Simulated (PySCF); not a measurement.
C6H5BF2: NMR shielding calculation

The run: NMR shielding calculation of C6H5BF2, SMILES FC1=CBC=CC=C1F. Method and program: GIAO B3LYP/def2-SVP NMR shielding, non-relativistic, gas phase (PySCF 2.14.0).

The geometry comes from this level: GFN2-xTB. Figures and captions count atoms from 1; the log counts them from 0 in places.

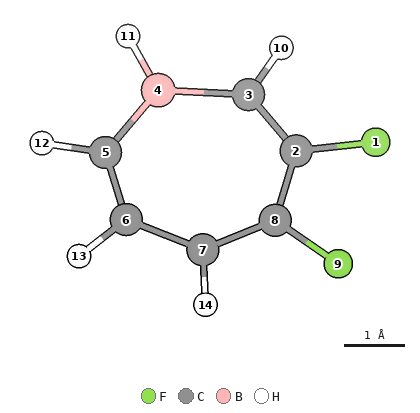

The structure (ball-and-stick view, seen at a tilt; atoms are numbered from 1 in the order of the input). Bond lengths as drawn: B–C 1.52 to 1.53 Å, B–H 1.17 Å, C–C 1.35 to 1.42 Å, C–F 1.35 Å and C–H 1.08 to 1.09 Å.

## Summary

| quantity | value |
| --- | --- |
| outcome | converged |
| total energy | −455.807322 hartree |
| HOMO | −7.17 eV |
| LUMO | −2.36 eV |
| dipole moment | 1.96 D |
| isotropic shielding, F | 266.0 to 286.4 ppm |
| isotropic shielding, C | 26.1 to 71.7 ppm |
| isotropic shielding, B | 67.4 ppm |
| isotropic shielding, H | 23.4 to 25.5 ppm |
| hardware | 1 CPU thread, shared host |
| wall time | 15 s |
| peak memory | 0.75 GiB |

Settings chosen away from the usual ones: B3LYP/def2-SVP.

## Input
```
{"job": {"kind": "nmr", "xc": "B3LYP", "basis": "def2-SVP", "pop": true}, "charge": 0, "multiplicity": 1}
F      2.918627    -0.399863     0.017113
C      1.589409    -0.141737     0.011267
C      1.195784     1.154611     0.013478
B     -0.220018     1.717174     0.000028
C     -1.470635     0.841339    -0.016874
C     -1.580581    -0.517490    -0.015209
C     -0.554409    -1.486007    -0.005561
C      0.797260    -1.322393     0.004830
F      1.519895    -2.463943     0.009261
H      2.028769     1.849270     0.022756
H     -0.347631     2.882720    -0.001175
H     -2.426887     1.355640    -0.029530
H     -2.577015    -0.948214    -0.023176
H     -0.873247    -2.521582    -0.009374
```

The first line tells a small driver script what to run in PySCF; the rest is the geometry in Å.

Launched with:
```bash
OMP_NUM_THREADS=1 python <driver script> task.json out
```

## The program's output
```
coarse grid: 12880 points
cycle   1  E = -455.5872442273  dE =  1.374e+00  |g| = 8.056e-01  |ddm| = 4.563e+00
cycle   2  E = -455.2490567663  dE =  3.382e-01  |g| = 1.440e+00  |ddm| = 2.353e+00
cycle   3  E = -455.7227245920  dE = -4.737e-01  |g| = 1.639e-01  |ddm| = 1.660e+00
cycle   4  E = -455.7287000246  dE = -5.975e-03  |g| = 8.666e-02  |ddm| = 3.012e-01
cycle   5  E = -455.7306835118  dE = -1.983e-03  |g| = 2.663e-02  |ddm| = 1.225e-01
cycle   6  E = -455.7308524888  dE = -1.690e-04  |g| = 4.354e-03  |ddm| = 3.289e-02
cycle   7  E = -455.7308568518  dE = -4.363e-06  |g| = 1.190e-03  |ddm| = 5.325e-03
final grid: 128528 points
cycle   8  E = -455.8073118758  dE = -3.701e-05  |g| = 6.498e-03  |ddm| = 4.064e-02
cycle   9  E = -455.8073008526  dE =  1.102e-05  |g| = 1.009e-02  |ddm| = 1.620e-02
cycle  10  E = -455.8073213998  dE = -2.055e-05  |g| = 1.006e-03  |ddm| = 1.008e-02
cycle  11  E = -455.8073216044  dE = -2.045e-07  |g| = 1.895e-04  |ddm| = 1.179e-03
cycle  12  E = -455.8073216087  dE = -4.341e-09  |g| = 1.371e-04  |ddm| = 3.605e-04
cycle  13  E = -455.8073216143  dE = -5.652e-09  |g| = 2.381e-05  |ddm| = 1.904e-04
cycle  14  E = -455.8073216145  dE = -1.486e-10  |g| = 1.022e-05  |ddm| = 4.049e-05
```

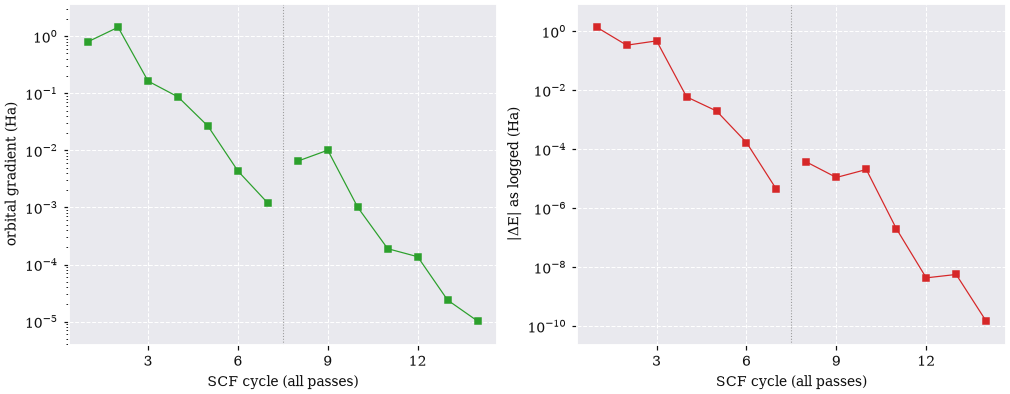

Convergence of the self-consistent field: orbital gradient and size of the energy change against the SCF cycle. The dotted line marks the change from a coarse to the final integration grid. The first 7 cycles use a coarse grid, the final grid takes over at cycle 8, and the field converges after 14 cycles in all.

```
converged SCF energy = -455.8073216145

GIAO shielding tensors (ppm)
atom      isotropic    diamagn.    paramagn.     s11        s22        s33       span
  0 F      266.045     464.289    -198.244    184.460    267.791    345.883    161.422
  1 C       26.060     254.300    -228.239    -56.128     43.813     90.496    146.624
  2 C       61.387     253.651    -192.264    -44.362     45.139    183.384    227.747
  3 B       67.433     206.019    -138.585     20.127     40.567    141.606    121.479
  4 C       42.191     249.879    -207.688    -89.060     24.553    191.080    280.140
  5 C       52.081     252.680    -200.598    -58.208     38.913    175.539    233.746
  6 C       71.658     254.784    -183.126    -16.243     65.592    165.625    181.868
  7 C       32.235     254.509    -222.274    -40.827     41.764     95.769    136.597
  8 F      286.432     466.443    -180.011    219.664    280.060    359.573    139.909
  9 H       23.681      29.744      -6.064     20.591     21.452     28.999      8.407
 10 H       25.545      32.185      -6.640     23.711     24.705     28.219      4.508
 11 H       23.432      29.625      -6.193     20.276     21.683     28.336      8.060
 12 H       24.020      29.714      -5.694     20.172     23.534     28.354      8.182
 13 H       24.474      30.648      -6.174     20.676     23.394     29.351      8.675
```

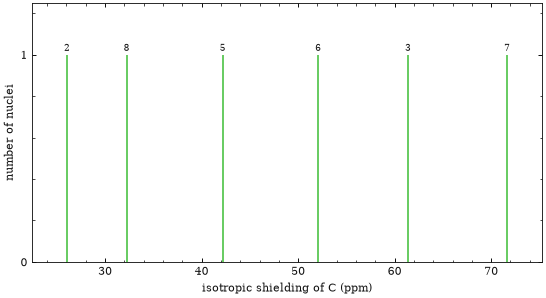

Isotropic shieldings of the carbon nuclei in this fixed geometry, labelled by atom number; shielding grows to the right, so chemical shift grows to the left. The least shielded is C2 (26.1 ppm), the most shielded C7 (71.7 ppm).

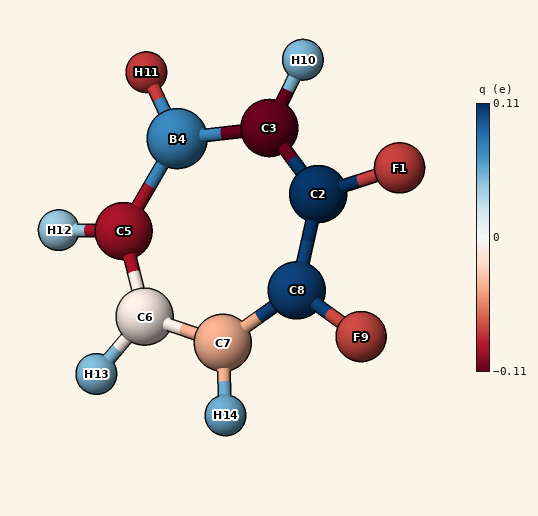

Hirshfeld charges, as the colour of each atom (ball-and-stick view, seen at a tilt; atoms are numbered from 1 in the order of the input). By element: F −0.08 to −0.07, C −0.11 to +0.11, B +0.07 and H −0.08 to +0.05 e.

Hardware used: one thread of Arm Neoverse V2. The machine was shared with other jobs.
